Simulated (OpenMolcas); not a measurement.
**C8H18S (dibutyl sulfide), step by step**

Aim: a single-point energy (HF/ANO-XS-VDZ), then the energy (CASSCF(6,6)/ANO-XS-VDZ), then the energy (CASPT2(6,6)/ANO-XS-VDZ) of C8H18S (dibutyl sulfide). 

Program for the calculation: OpenMolcas 26.06.

## 1. The system as given

C8H18S: 27 atoms, total charge 0, spin state singlet. As SMILES, `CCCCSCCCC`. The coordinates come from a GFN2-xTB relaxation. This is one conformer, not always the lowest.

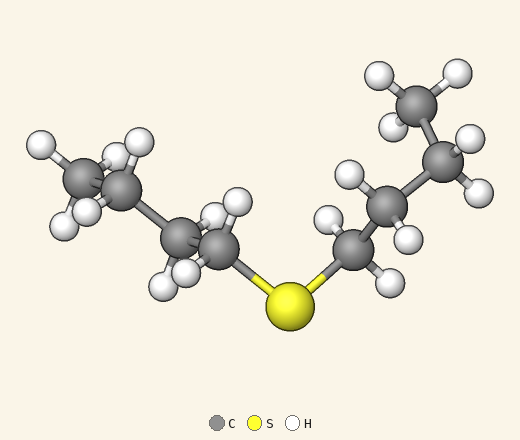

The structure, seen from a chosen angle (carbon grey, sulfur yellow, hydrogen white).

## 2. The energy at HF/ANO-XS-VDZ (DKH2, RICD fitting) (run 1)

Input file struct.xyz:

```xyz
27

C     -1.176200    -2.739750    -1.522640
C     -2.032600    -1.694060    -2.227840
C     -1.925910    -0.305260    -1.595530
C     -0.557630     0.326700    -1.797830
S     -0.472640     2.021350    -1.123910
C     -0.217280     1.675370     0.649900
C      1.227110     1.332360     0.977260
C      1.412800     1.060760     2.468940
C      2.857940     0.710710     2.800640
H     -1.351860    -3.722900    -1.953230
H     -1.422060    -2.782570    -0.463340
H     -0.117660    -2.513510    -1.622950
H     -3.077710    -2.009230    -2.188950
H     -1.743740    -1.634490    -3.279630
H     -2.144200    -0.381500    -0.527340
H     -2.676750     0.351630    -2.040390
H     -0.337210     0.433500    -2.859710
H      0.235780    -0.250920    -1.327030
H     -0.522230     2.587740     1.161700
H     -0.894300     0.870060     0.933980
H      1.867120     2.162420     0.670560
H      1.536200     0.449700     0.411370
H      1.112740     1.945010     3.035870
H      0.760130     0.237440     2.770360
H      2.969900     0.522180     3.865680
H      3.520790     1.527660     2.524470
H      3.169470    -0.180420     2.259570
```

Input file step1.input:

```
* C8H18S Hartree-Fock

&GATEWAY
  Coord = struct.xyz
  Basis = ANO-XS-VDZ
  Group = NoSym
  RICD

&SEWARD
  Relativistic = R02E00

&SCF
  PrOrbitals = 1 1
```

On the command line:

```
export MOLCAS_MEM=1860
pymolcas step1.input > step1.log
```

Log:

```text
--- Start Module: gateway ---
[...]
--- Stop Module: gateway /rc=_RC_ALL_IS_WELL_ ---
--- Start Module: seward ---
[...]
      Basis functions          121
--- Stop Module: seward /rc=_RC_ALL_IS_WELL_ ---
[...]
--- Start Module: scf ---
[...]
       Convergence after  11 Iterations
[...]
::    Total SCF energy                               -711.9592114949
[...]
      Total spin, S                                     0.0000000000
[...]
      Total electronic charge=   82.000000
      Total            charge=   -0.000000
[...]
      Dipole Moment (debye):
      Origin of the operator (angstrom)=   -0.1311    0.4560   -0.2568
                   X=  1.1493E-01               Y= -1.8354E+00               Z=  9.7645E-01           Total=  2.0821E+00
      Quadrupole Moment (debye*angstrom):
[...]
--- Stop Module: scf /rc=_RC_ALL_IS_WELL_ ---
[...]
```

It took 6.6 s on 1 thread of Arm Neoverse V1, shared host; peak memory 0.084 GiB.

## 3. A single-point energy at CASSCF(6,6)/ANO-XS-VDZ (DKH2, RICD fitting) (run 2)

struct.xyz is that of step 2.

Input file step2.input:

```
&gateway
  coord=struct.xyz
  basis=ANO-XS-VDZ
  group=NoSym
  ricd

&seward
  relativistic=R02E00

&rasscf
  fileorb=$CurrDir/step1.ScfOrb
  spin=1
  nactel=6 0 0
  inactive=38
  ras2=6
  orblisting=Nothing
  orbappear=Compact
```

On the command line:

```
export MOLCAS_MEM=1860
pymolcas step2.input > step2.log
```

Log:

```text
--- Start Module: gateway ---
[...]
--- Stop Module: gateway /rc=_RC_ALL_IS_WELL_ ---
--- Start Module: seward ---
[...]
      Basis functions          121
--- Stop Module: seward /rc=_RC_ALL_IS_WELL_ ---
[...]
--- Start Module: rasscf ---
[...]
      Number of active orbitals                  6
[...]
      Spin quantum number                      0.0
[...]
      Active orbitals                            6
[...]
      Number of CSFs                           175
[...]
      Number of root(s) required                 1
[...]
 ###    WARNING: Large orbital rotation.                                     ###
 ###############################################################################
      Molecular orbital  44 of symmetry 1 MO space 2  weight is    0.361851
[...]
      Convergence after 19 iterations
[...]
      printout of CI-coefficients larger than  0.05 for root  1
      energy=    -712.004405
      conf/sym  111111     Coeff  Weight
             1  222000  -0.98332 0.96691
            34  202002   0.06614 0.00437
            39  ud20ud   0.10774 0.01161
            43  022020   0.07733 0.00598
            46  022002   0.05199 0.00270
      Natural orbitals and occupation numbers for root  1
      sym 1:   1.968688   1.973243   1.991189   0.007276   0.030620   0.028983
      ************************************************************************************************************************
      *                                                    Final results                                                     *
[...]
::    RASSCF root number  1 Total energy:   -712.00440511
[...]
      Total electronic charge=   82.000000
      Total            charge=   -0.000000
[...]
      Dipole Moment (debye):
      Origin of the operator (angstrom)=   -0.1311    0.4560   -0.2568
                   X=  1.0081E-01               Y= -1.7332E+00               Z=  9.1410E-01           Total=  1.9620E+00
      Quadrupole Moment (debye*angstrom):
[...]
--- Stop Module: rasscf /rc=_RC_ALL_IS_WELL_ ---
[...]
```

It took 14 s on 1 thread of Arm Neoverse V1, shared host; peak memory 0.084 GiB.

## 4. A single-point energy at CASPT2(6,6)/ANO-XS-VDZ (DKH2, RICD fitting, ipea shift 0.25 Eh, pt2 variant SS) (run 3)

struct.xyz is that of step 3.

Input file step3.inp:

```
>>> EXPORT MOLCAS_PRINT=2
&gateway
coord
struct.xyz
basis
ANO-XS-VDZ
group
NoSym
ricd
&seward
relativistic
R02E00
&rasscf
fileorb
$CurrDir/step2.RasOrb
spin
1
nactel
6 0 0
inactive
38
ras2
6
orblisting
Nothing
orbappear
Compact
&caspt2
imaginary
0.2
```

On the command line:

```
export MOLCAS_MEM=1860
pymolcas step3.inp > step3.log
```

Log:

```text
--- Start Module: gateway ---
[...]
--- Stop Module: gateway /rc=_RC_ALL_IS_WELL_ ---
[...]
      Basis functions          121
[...]
--- Start Module: rasscf ---
[...]
      Number of active orbitals                  6
[...]
      Spin quantum number                      0.0
[...]
      Active orbitals                            6
[...]
      Number of CSFs                           175
[...]
      Number of root(s) required                 1
[...]
      Convergence after  4 iterations
[...]
      printout of CI-coefficients larger than  0.05 for root  1
      energy=    -712.004405
      conf/sym  111111     Coeff  Weight
             1  222000  -0.98332 0.96691
            34  202002   0.06614 0.00437
            39  ud20ud   0.10773 0.01161
            43  022020   0.07733 0.00598
            46  022002   0.05198 0.00270
      Natural orbitals and occupation numbers for root  1
      sym 1:   1.968690   1.973242   1.991189   0.007276   0.030620   0.028983
      ************************************************************************************************************************
      *                                                    Final results                                                     *
[...]
::    RASSCF root number  1 Total energy:   -712.00440512
[...]
      Total electronic charge=   82.000000
      Total            charge=   -0.000000
[...]
      Dipole Moment (debye):
      Origin of the operator (angstrom)=   -0.1311    0.4560   -0.2568
                   X=  1.0080E-01               Y= -1.7329E+00               Z=  9.1400E-01           Total=  1.9617E+00
      Quadrupole Moment (debye*angstrom):
[...]
--- Stop Module: rasscf /rc=_RC_ALL_IS_WELL_ ---
[...]
--- Start Module: caspt2 ---
[...]
      E2 (Variational):          -0.7460810814
      Total energy:            -712.7504862066
[...]
      Reference weight:           0.77619
[...]
::    CASPT2 Root  1     Total energy:   -712.75048621
[...]
--- Stop Module: caspt2 /rc=_RC_ALL_IS_WELL_ ---
[...]
```

Run time: 13 s. Hardware: 1 thread of Arm Neoverse V1, shared host; peak memory 0.084 GiB.

## 5. What came out

| quantity | value |
| --- | --- |
| run 1, HF/ANO-XS-VDZ: total energy | -711.95921 Eh |
| run 1, HF/ANO-XS-VDZ: dipole moment | 2.08 D |
| run 1, HF/ANO-XS-VDZ: HOMO energy | -8.97 eV |
| run 1, HF/ANO-XS-VDZ: LUMO energy | 5.20 eV |
| run 1, HF/ANO-XS-VDZ: HOMO–LUMO gap | 14.16 eV |
| run 2, CASSCF(6,6)/ANO-XS-VDZ: total energy | -712.00441 Eh |
| run 2, CASSCF(6,6)/ANO-XS-VDZ: dipole moment (CASSCF density) | 1.96 D |
| run 3, CASPT2(6,6)/ANO-XS-VDZ: total energy | -712.75049 Eh |
| run 3, CASPT2(6,6)/ANO-XS-VDZ: dipole moment (CASSCF density) | 1.96 D |

**Reading.** Mulliken charges (run 1, HF/ANO-XS-VDZ) run from -0.60 on C4 to +0.22 on H18; they depend strongly on the basis.
